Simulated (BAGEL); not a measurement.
# One shape, several levels: SiH3Cl (chlorosilane)

Wanted: a comparison of 6 runs (HF/STO-3G, HF/3-21G, HF/def2-SVP, B3LYP/6-31G*, PBE0/def2-SVP) of SiH3Cl (chlorosilane). 

The calculation is run with BAGEL 1.2.2.

2 further runs of the same task are left out: 2 that didn't finish.

## (1) The structure to begin with

The species is SiH3Cl (5 atoms), meant as a singlet with charge 0. As SMILES, `[SiH3]Cl`. The coordinates come from a PBE0-D4/def2-TZVP relaxation.

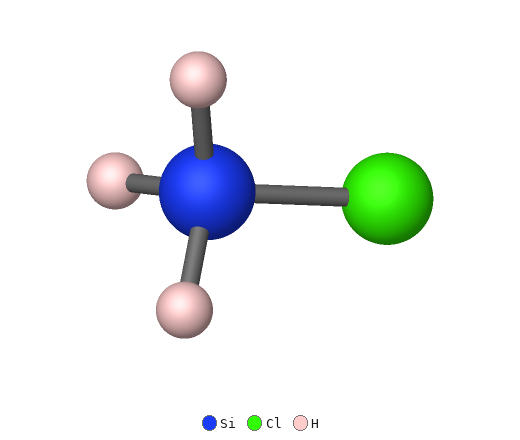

The structure, seen from a chosen angle (silicon blue, chlorine green, hydrogen pink).

## (2) The energy at HF/STO-3G (run 1)

Input file input.json:

```json
{ "bagel": [

{
  "title": "molecule",
  "basis": "sto-3g",
  "df_basis": "qzvpp-jkfit",
  "geometry": [
    { "atom": "Si", "xyz": [    -0.21164933,     0.03514891,    -0.05839254 ] },
    { "atom": "Cl", "xyz": [     3.47388353,    -0.97037436,     0.62342065 ] },
    { "atom": "H", "xyz": [    -1.79694057,    -0.92275327,     2.03920346 ] },
    { "atom": "H", "xyz": [    -1.01043656,    -1.10681259,    -2.48480088 ] },
    { "atom": "H", "xyz": [    -0.36055974,     2.82589645,    -0.19785433 ] }
  ]
},

{
  "title": "hf",
  "df": "false"
},

{
  "title": "print",
  "file": "orbitals.molden",
  "orbitals": "true"
}

]}
```

Run with:

```bash
$ BAGEL_NUM_THREADS=1 BAGEL input.json > input.out
```

The program printed:

```text
* using 1 threads per process

  ===============================================================
  ===============================================================

  *** Geometry ***

  { "atom" : "Si", "xyz" : [     -0.211649,      0.035149,     -0.058393 ] },
  { "atom" : "Cl", "xyz" : [      3.473884,     -0.970374,      0.623421 ] },
  { "atom" : "H", "xyz" : [     -1.796941,     -0.922753,      2.039203 ] },
  { "atom" : "H", "xyz" : [     -1.010437,     -1.106813,     -2.484801 ] },
  { "atom" : "H", "xyz" : [     -0.360560,      2.825896,     -0.197854 ] },

  Number of auxiliary basis functions:      310

  Since a DF basis is specified, we compute 2- and 3-index integrals:
    o Being stored without compression. Storage requirement is 0.001 GB

  Number of basis functions:       21
  Number of electrons      :       34

    * METHOD: MOLECULE                             0.12

  *** RHF ***

  === Nuclear Repulsion ===
    86.3372182760

      * DIIS with orbital gradients will be used.

  === RHF iteration (sto-3g) ===
      0       -741.93182651          0.01507656           0.04
      1       -741.97067588          0.00251470           0.04
      2       -741.97213312          0.00042136           0.04
      3       -741.97218062          0.00004349           0.04
      4       -741.97218127          0.00000584           0.04
      5       -741.97218128          0.00000060           0.04
      6       -741.97218128          0.00000010           0.04
      7       -741.97218128          0.00000001           0.03
      8       -741.97218128          0.00000000           0.03
    * SCF iteration converged.

    * Permanent dipole moment:
           (    1.061653,    -0.289696,     0.196462) a.u.

    * METHOD: HF                                   0.45

    * METHOD: PRINT                                0.00

  ===============================================================
```

Run time: 0.85 s. Hardware: 1 thread of AMD EPYC, shared host; peak memory 0.22 GiB.

## (3) The energy at HF/3-21G (run 2)

Input file hf.json:

```json
{ "bagel": [

{
  "title": "molecule",
  "basis": "3-21g",
  "df_basis": "qzvpp-jkfit",
  "angstrom": false,
  "geometry": [
    { "atom": "Si", "xyz": [ -0.21164933,  0.03514891, -0.05839254 ] },
    { "atom": "Cl", "xyz": [  3.47388353, -0.97037436,  0.62342065 ] },
    { "atom": "H", "xyz": [ -1.79694057, -0.92275327,  2.03920346 ] },
    { "atom": "H", "xyz": [ -1.01043656, -1.10681259, -2.48480088 ] },
    { "atom": "H", "xyz": [ -0.36055974,  2.82589645, -0.19785433 ] }
  ]
},
{ "title": "hf", "df": false },
{ "title": "print", "file": "orbitals.molden", "orbitals": true }

]}
```

Run with:

```bash
$ BAGEL_NUM_THREADS=1 BAGEL hf.json > hf.out
```

The program printed:

```text
* using 1 threads per process

  ===============================================================
  ===============================================================

  *** Geometry ***

  { "atom" : "Si", "xyz" : [     -0.211649,      0.035149,     -0.058393 ] },
  { "atom" : "Cl", "xyz" : [      3.473884,     -0.970374,      0.623421 ] },
  { "atom" : "H", "xyz" : [     -1.796941,     -0.922753,      2.039203 ] },
  { "atom" : "H", "xyz" : [     -1.010437,     -1.106813,     -2.484801 ] },
  { "atom" : "H", "xyz" : [     -0.360560,      2.825896,     -0.197854 ] },

  Number of auxiliary basis functions:      310

  Since a DF basis is specified, we compute 2- and 3-index integrals:
    o Being stored without compression. Storage requirement is 0.003 GB

  Number of basis functions:       32
  Number of electrons      :       34

    * METHOD: MOLECULE                             0.12

  *** RHF ***

  === Nuclear Repulsion ===
    86.3372182760

      * DIIS with orbital gradients will be used.

  === RHF iteration (3-21g) ===
      0       -744.36185393          0.02686805           0.06
      1       -746.40508854          0.01375011           0.04
      2       -746.44836706          0.00331995           0.04
      3       -746.45206802          0.00051916           0.04
      4       -746.45219732          0.00016861           0.04
      5       -746.45220856          0.00004063           0.04
      6       -746.45220923          0.00001128           0.04
      7       -746.45220930          0.00000199           0.04
      8       -746.45220930          0.00000047           0.04
      9       -746.45220930          0.00000009           0.04
     10       -746.45220930          0.00000002           0.04
     11       -746.45220930          0.00000001           0.04
    * SCF iteration converged.

    * Permanent dipole moment:
           (    1.037799,    -0.283197,     0.192085) a.u.

    * METHOD: HF                                   0.66

    * METHOD: PRINT                                0.01

  ===============================================================
```

Wall time 1 s (1 thread of AMD EPYC, shared host); peak memory 0.22 GiB.

Runs 3 to 5 aren't shown in full; the table further down has their settings and results.

## (4) Energy and forces at PBE0/def2-SVP (density fitting with qzvpp-jkfit) (run 6)

Input file dft.json:

```json
{ "bagel": [

{
  "title": "molecule",
  "basis": "svp",
  "df_basis": "qzvpp-jkfit",
  "angstrom": true,
  "geometry": [
    { "atom": "Si", "xyz": [      -0.112000,       0.018600,      -0.030900 ] },
    { "atom": "Cl", "xyz": [       1.838300,      -0.513500,       0.329900 ] },
    { "atom": "H", "xyz": [      -0.950900,      -0.488300,       1.079100 ] },
    { "atom": "H", "xyz": [      -0.534700,      -0.585700,      -1.314900 ] },
    { "atom": "H", "xyz": [      -0.190800,       1.495400,      -0.104700 ] }
  ]
},

{
  "title": "force",
  "method": [
    {
      "title": "ks",
      "xc_func": "pbe0"
    }
  ]
}

]}
```

Run with:

```bash
$ BAGEL_NUM_THREADS=1 BAGEL dft.json > dft.out
```

The program printed:

```text
* using 1 threads per process

  ===============================================================
  ===============================================================

  *** Geometry ***

  { "atom" : "Si", "xyz" : [     -0.211649,      0.035149,     -0.058393 ] },
  { "atom" : "Cl", "xyz" : [      3.473884,     -0.970374,      0.623421 ] },
  { "atom" : "H", "xyz" : [     -1.796941,     -0.922753,      2.039203 ] },
  { "atom" : "H", "xyz" : [     -1.010437,     -1.106813,     -2.484801 ] },
  { "atom" : "H", "xyz" : [     -0.360560,      2.825896,     -0.197854 ] },

  Number of auxiliary basis functions:      310

  Since a DF basis is specified, we compute 2- and 3-index integrals:
    o Being stored without compression. Storage requirement is 0.006 GB

  Number of basis functions:       51
  Number of electrons      :       34

    * METHOD: MOLECULE                             0.14

  The gradients will be computed analytically.

  *** Kohn-Sham DFT ***

    * Removing 7024 points whose weight is below 1.00e-10
    * Grid points: 67506

  === Nuclear Repulsion ===
    86.3372182166

       - DIIS with orbital gradients will be used.

  === KS iteration (pbe0 / svp) ===
      0       -729.77857603          0.11519689           0.31
      1       -731.52124106          0.13276745           0.26
      2       -728.43380425          0.11018496           0.35
[... 13 lines of this table left out ...]
     16       -751.01364732          0.00000000           0.19
    * SCF iteration converged.

    * Permanent dipole moment:
           (    0.511536,    -0.139617,     0.094698) a.u.

  * Nuclear energy gradient

    o Atom   0
        x          0.0008737026
        y         -0.0002274369
        z          0.0001291799
    o Atom   1
        x         -0.0057957566
        y          0.0015795984
        z         -0.0010648463
    o Atom   2
        x          0.0023790822
        y          0.0007459337
        z         -0.0019613714
    o Atom   3
        x          0.0015965587
        y          0.0009465510
        z          0.0026140733
    o Atom   4
        x          0.0009354650
        y         -0.0030420517
        z          0.0002871309
  * Gradient computed with                              3.42

    * METHOD: FORCE                                7.99

  ===============================================================
```

It took 8.7 s on 1 thread of AMD EPYC, shared host; peak memory 0.45 GiB.

## (5) The series

| run | level | integral approximation | task | energy (Eh) | dipole moment (D) | HOMO energy (eV) | LUMO energy (eV) | wall time |
| --- | --- | --- | --- | --- | --- | --- | --- | --- |
| 1 | HF/STO-3G | none | energy | -741.972181 | 2.84 | -10.15 | 9.58 | 0.85 s |
| 2 | HF/3-21G | none | energy | -746.452209 | 2.78 | -12.30 | 3.00 | 1 s |
| 3 | HF/def2-SVP | none | energy | -749.983001 | 1.57 | -12.21 | 3.87 | 3 s |
| 4 | B3LYP/6-31G* (density fitting with qzvpp-jkfit, spherical functions) | qzvpp-jkfit | gradient | -751.525887 | 1.68 | – | – | 7.8 s |
| 5 | B3LYP/6-31G* (density fitting with qzvpp-jkfit, Cartesian functions) | qzvpp-jkfit | energy | -751.530855 | 1.68 | -8.66 | -0.25 | 4.8 s |
| 6 | PBE0/def2-SVP (density fitting with qzvpp-jkfit) | qzvpp-jkfit | gradient | -751.013647 | 1.37 | – | – | 8.7 s |

## (6) Summary of results

| quantity | value |
| --- | --- |
| run 6: total energy | -751.01365 Eh |
| run 6: dipole moment | 1.37 D |
| run 6: largest force on an atom | 0.314 eV/Å |

The dipole moment (its size) runs from 1.37 D (PBE0/def2-SVP) to 2.84 D (HF/STO-3G). The two ends differ in method and basis. Over runs 1, 2, 3, 5 the HOMO–LUMO gap runs from 8.42 eV (B3LYP/6-31G*) to 19.73 eV (HF/STO-3G). Totals of different functionals can't be ranked against each other. In run 1 the basis is minimal, so the values are rough. All runs together took 26 s, the longest 8.7 s.
